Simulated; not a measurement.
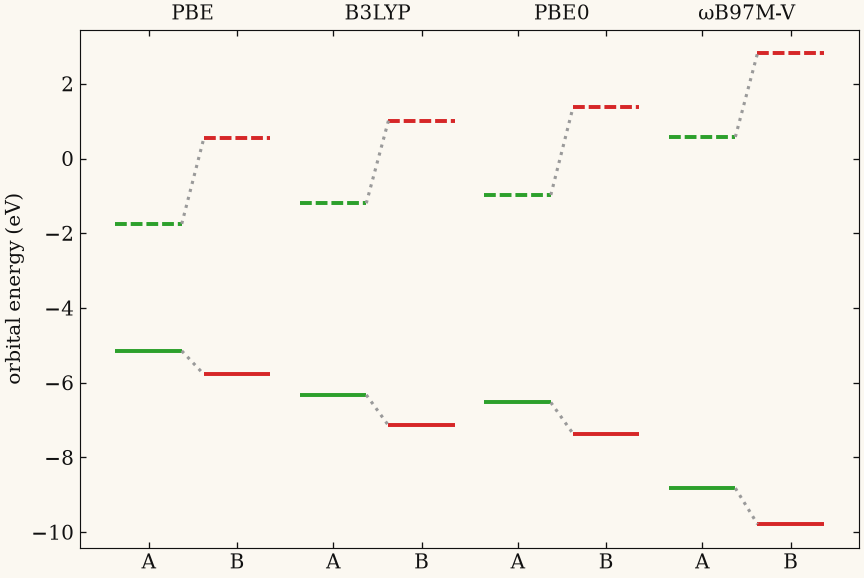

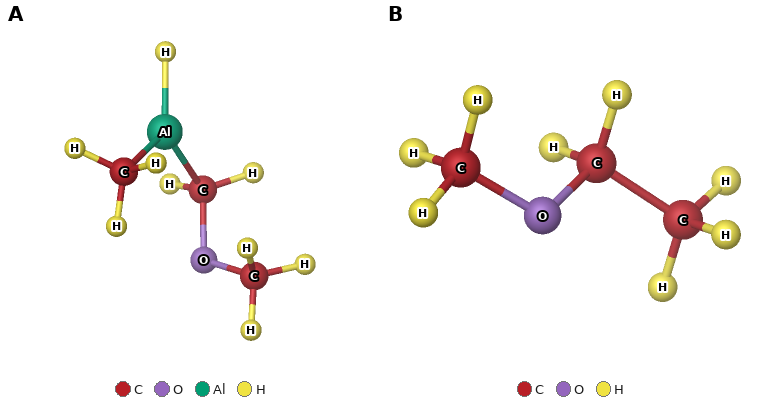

One change: A, C₃H₉AlO (SMILES CO[CH2][AlH][CH3]), becomes B, C₃H₈O (SMILES CCOC). CH₄Al (bound through Al) on C is replaced by CH₃. HOMO (solid) and LUMO (dashed) computed in def2-TZVPP at PBE0-D4/def2-TZVP geometries, both minima by their frequencies, gas phase. Empty levels above zero depend strongly on the basis.

**What does the change do to HOMO and LUMO?**

PBE: the HOMO falls by 0.63 eV, the LUMO rises by 2.30 eV, and the separation goes from 3.40 to 6.33 eV. B3LYP: the HOMO falls by 0.82 eV, the LUMO rises by 2.21 eV, and the separation goes from 5.13 to 8.16 eV. PBE0: the HOMO falls by 0.83 eV, the LUMO rises by 2.34 eV, and the separation goes from 5.55 to 8.73 eV. ωB97M-V: the HOMO falls by 0.96 eV, the LUMO rises by 2.24 eV, and the separation goes from 9.40 to 12.60 eV.

**Do the functionals agree on the effect?**

They agree on the direction for both levels; the HOMO shift lies between −0.96 and −0.63 eV and the LUMO shift between 2.21 and 2.34 eV, while the separations themselves differ by up to 6.3 eV between functionals.

Note: one conformer of each flexible molecule.
